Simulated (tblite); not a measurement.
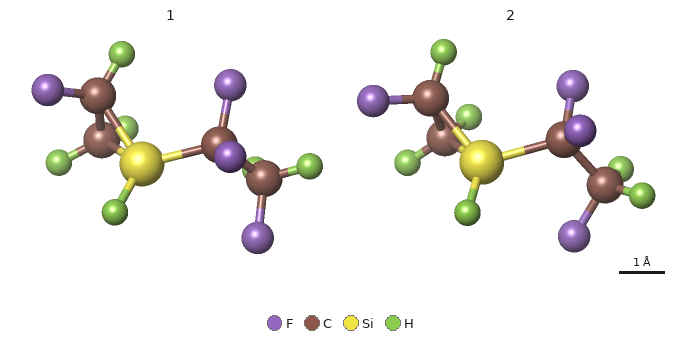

Two geometries of C4H6F4Si, drawn at one scale. One is the start of a relaxation, the other its converged end. Style: ball-and-stick. Shown from a free direction.

Computed with GFN2-xTB geometry optimisation, gas phase in tblite. 

Which one is relaxed?

Answer. Structure 2 is the relaxed one. The largest move after the best rigid fit is that of an H atom, 0.78 Å. By element the largest moves are H 0.78 Å, F 0.72 Å, C 0.22 Å, Si 0.14 Å. Among the contacts that change: C–Si 1.841 → 1.937 Å, C–Si 1.838 → 1.884 Å, C–C 1.496 → 1.540 Å, C–H 1.116 → 1.080 Å. Among the angles between lasting bonds that change: C–Si–H 115.0° → 127.9°, C–Si–C 124.0° → 113.3°, C–C–F 121.6° → 114.5°. Groups turn about C–C by about 45°. The energy falls by 62.6 kJ/mol in 104 geometry steps.
